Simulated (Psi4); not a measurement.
# CH3NO (formamide) at SCAN/def2-QZVPP (density fitting, sweep point 12)

Aim: the vertical ionisation energy of CH3NO (formamide) at SCAN/def2-QZVPP (density fitting, sweep point 12), from 2 runs. 

The results are computed with Psi4 1.11.

**1. The system as given**

CH3NO has 6 atoms, charge 0, and is taken as a singlet. As SMILES, `NC=O`. Geometry: relaxed at PBE0-D4/def2-TZVP. This is one conformer, not always the lowest.

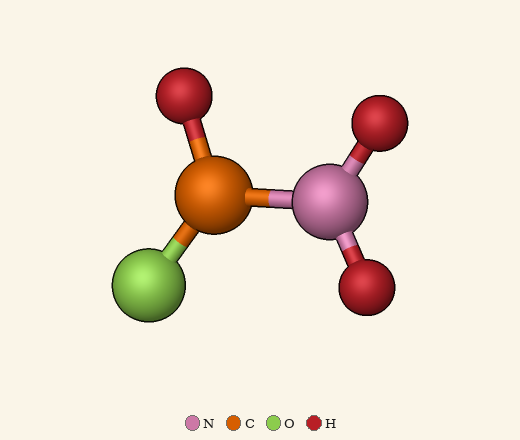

Viewed from a chosen angle; nitrogen pink, carbon orange, oxygen green, hydrogen red.

**2. A single-point energy at SCAN/def2-QZVPP (density fitting, sweep point 12)**

ch3no.dat reads:

```
memory 1.6 GB

molecule {
  0 1
  N      0.25647363    -1.11690373    -0.62929770
  C     -0.25369573     1.06132688     0.60036599
  O     -2.32037581     1.70579908     1.31249038
  H     -1.16070758    -2.32774574    -1.00442723
  H      2.01966369    -1.54874394    -1.17633562
  H      1.45866070     2.22626745     0.89722307
  units au
  symmetry c1
}

set {
  basis                def2-QZVPP
  reference            rks
  puream               true
  scf_type             df
  dft_radial_points    99
  dft_spherical_points 590
}

result, w = energy('scan', return_wfn=True)
print_variables()
```

Command:

```sh
$ psi4 -i ch3no.dat -o ch3no.out -n 1
```

ch3no.out (excerpt; [...] marks lines left out):

```text
[...]
  Running in c1 symmetry.
[...]
  Nuclear repulsion =   71.534479097499286
[...]
  Multiplicity = 1
[...]
  Nalpha       = 12
  Nbeta        = 12
[...]
    Number of basis functions: 261
[...]
   @DF-RKS iter   1:  -169.58328478435669   -1.60409e-01   3.51637e-03 DIIS/ADIIS
[...]
   @DF-RKS iter   9:  -169.91229858470950   -5.30369e-08   2.48100e-07 DIIS
[...]
    Orbital Energies [Eh]
    ---------------------
    Doubly Occupied:
       1A    -18.917856     2A    -14.191688     3A    -10.141137
       4A     -1.009630     5A     -0.886996     6A     -0.599555
       7A     -0.531654     8A     -0.454382     9A     -0.386099
      10A     -0.383354    11A     -0.260288    12A     -0.232137
[...]
  @DF-RKS Final Energy:  -169.91229858470950
   => Energetics <=
    Nuclear Repulsion Energy =             71.5344790974992861
    One-Electron Energy =                -372.5882818312022096
    Two-Electron Energy =                 153.1448325528560304
    DFT Exchange-Correlation Energy =     -22.0033284038626036
    Empirical Dispersion Energy =           0.0000000000000000
    VV10 Nonlocal Energy =                  0.0000000000000000
    Total Energy =                       -169.9122985847095038
[...]
 Multipole Moments:
 ------------------------------------------------------------------------------------
     Multipole            Electronic (a.u.)      Nuclear  (a.u.)        Total (a.u.)
 ------------------------------------------------------------------------------------
 L = 1.  Multiply by 2.5417464519 to convert [e a0] to [Debye]
 Dipole X            :         -1.1495336            2.2757890            1.1262554
 Dipole Y            :          0.7159414           -1.5640516           -0.8481102
 Dipole Z            :          0.5828976           -1.2309060           -0.6480084
 Magnitude           :                                                    1.5516627
[...]
```

Wall time 2.7 min (1 thread of Intel Xeon at 2.70GHz, shared host); peak memory 1.3 GiB.

**3. The doublet cation**

ch3no.inp reads:

```
memory 1.6 GB

molecule m {
  1 2
  N      0.25647363    -1.11690373    -0.62929770
  C     -0.25369573     1.06132688     0.60036599
  O     -2.32037581     1.70579908     1.31249038
  H     -1.16070758    -2.32774574    -1.00442723
  H      2.01966369    -1.54874394    -1.17633562
  H      1.45866070     2.22626745     0.89722307
  units bohr
  symmetry c1
}

set basis def2-QZVPP
set reference uks
set puream true
set scf_type df
set dft_radial_points 99
set dft_spherical_points 590
set maxiter 100

e_tot, wfn = energy('scan', return_wfn=True)
print_variables()
```

Command:

```sh
$ psi4 -n 1 ch3no.inp ch3no.out
```

ch3no.out (excerpt; [...] marks lines left out):

```text
[...]
  Running in c1 symmetry.
[...]
  Nuclear repulsion =   71.534479097499286
[...]
  Multiplicity = 2
[...]
  Nalpha       = 12
  Nbeta        = 11
[...]
    Number of basis functions: 261
[...]
   @DF-UKS iter   1:  -169.35470994144796    6.81661e-02   2.70028e-03 ADIIS/DIIS
[...]
   @DF-UKS iter  10:  -169.54111859669973   -1.95837e-07   7.11399e-07 DIIS
[...]
   @S^2 Observed:                7.568574960E-01
[...]
    Orbital Energies [Eh]
    ---------------------
    Alpha Occupied:
       1A    -19.355630     2A    -14.479532     3A    -10.455070
       4A     -1.403521     5A     -1.176139     6A     -0.893972
       7A     -0.829061     8A     -0.779842     9A     -0.725819
      10A     -0.714199    11A     -0.641228    12A     -0.561735
    Alpha Virtual:
      13A     -0.314276    14A     -0.170305    15A     -0.148676
      16A     -0.107611    17A     -0.091432    18A     -0.050523
      19A     -0.029569    20A     -0.017427    21A      0.028223
      22A      0.045871    23A      0.067742    24A      0.075880
      25A      0.110446    26A      0.134478    27A      0.145870
[...]
  @DF-UKS Final Energy:  -169.54111859669973
   => Energetics <=
    Nuclear Repulsion Energy =             71.5344790974992861
    One-Electron Energy =                -364.8586521519412145
    Two-Electron Energy =                 145.4463247274213131
    DFT Exchange-Correlation Energy =     -21.6632702696791206
    Empirical Dispersion Energy =           0.0000000000000000
    VV10 Nonlocal Energy =                  0.0000000000000000
    Total Energy =                       -169.5411185966997323
[...]
 Multipole Moments:
 ------------------------------------------------------------------------------------
     Multipole            Electronic (a.u.)      Nuclear  (a.u.)        Total (a.u.)
 ------------------------------------------------------------------------------------
 L = 1.  Multiply by 2.5417464519 to convert [e a0] to [Debye]
 Dipole X            :         -1.2445178            2.2757890            1.0312713
 Dipole Y            :          1.0885678           -1.5640516           -0.4754839
 Dipole Z            :          0.7946815           -1.2309060           -0.4362245
 Magnitude           :                                                    1.2165102
[...]
```

It took 4.2 min on 1 thread of Intel Xeon at 2.70GHz, shared host; peak memory 1.3 GiB.

**4. Outcome**

At SCAN/def2-QZVPP (density fitting, sweep point 12):

| quantity | value |
| --- | --- |
| singlet CH3NO: total energy | -169.91230 Eh |
| singlet CH3NO: dipole moment | 3.94 D |
| singlet CH3NO: HOMO energy | -6.32 eV |
| singlet CH3NO: LUMO energy | -0.35 eV |
| singlet CH3NO: HOMO–LUMO gap | 5.96 eV |
| doublet cation: total energy | -169.54112 Eh |
| doublet cation: HOMO energy (highest over α and β) | -15.08 eV |
| doublet cation: LUMO energy (lowest over α and β) | -13.76 eV |
| doublet cation: ⟨S²⟩ | 0.757 |
| vertical ionisation energy (to the doublet cation) | 10.100 eV |

In words: Removing an electron at fixed nuclei costs 10.10 eV (233 kcal/mol). The negative HOMO energy of the first species, 6.32 eV, lies 3.78 eV below that difference.
